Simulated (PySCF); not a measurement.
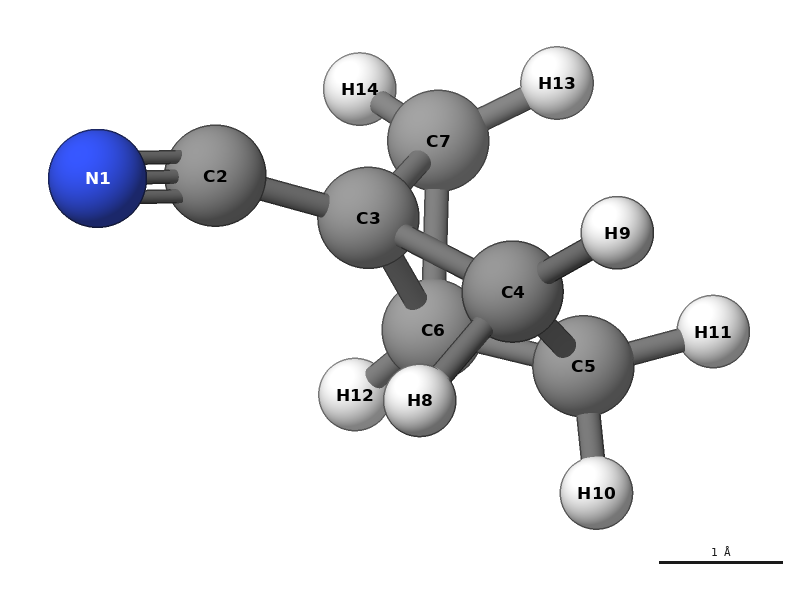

Atoms carry their numbers in the input. Geometry: a distorted geometry made from a computed GFN2-xTB structure, not a minimum.

Q: Describe the coordination of atom 2.

A: C2 has 2 neighbours (N1 at 1.19, C3 at 1.40 Å); the arrangement is bent.

Q: Which bond is the longest?

A: C3–C4, 1.671 Å.

Q: What is the dihedral angle C2–C3–C6–C5?

A: 145° in size, that is anticlinal.

Cost: the PBE0/pcSseg-1 NMR shielding run behind this (14 atoms in its input) needed 15 s (wall time) on one thread (processor not recorded).
